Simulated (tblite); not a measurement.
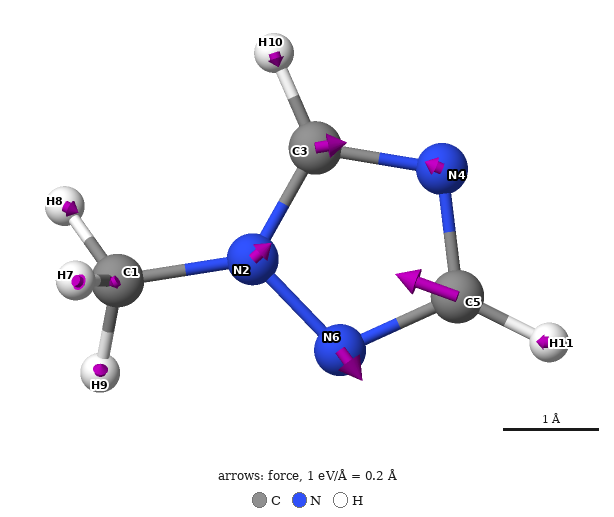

Starting geometry of C$_{3}$H$_{5}$N$_{3}$ with the computed forces as purple arrows. A ball-and-stick model, seen face on.

Theory: GFN2-xTB geometry optimisation, gas phase (tblite 0.8.0). 

### What follows when this structure is relaxed?

It isn't relaxed: the largest force vector, on C5, is 3.52 eV/Å. The final displacements follow the starting forces only in part (cosine between the two patterns 0.62). The largest move after the best rigid fit is that of H11, 0.13 Å. Largest moves by element: H 0.13 Å, C 0.10 Å, N 0.03 Å. Among the contacts that change: C5–N6 1.358 → 1.312 Å, C3–N4 1.351 → 1.312 Å, C3–H10 1.093 → 1.071 Å, C1–H7 1.114 → 1.093 Å. Among the angles between lasting bonds that change: N4–C5–N6 107.5° → 113.9°, N6–C5–H11 129.0° → 122.9°, N2–N6–C5 109.4° → 103.9°. The energy falls by 7.88 kcal/mol in 23 geometry steps.
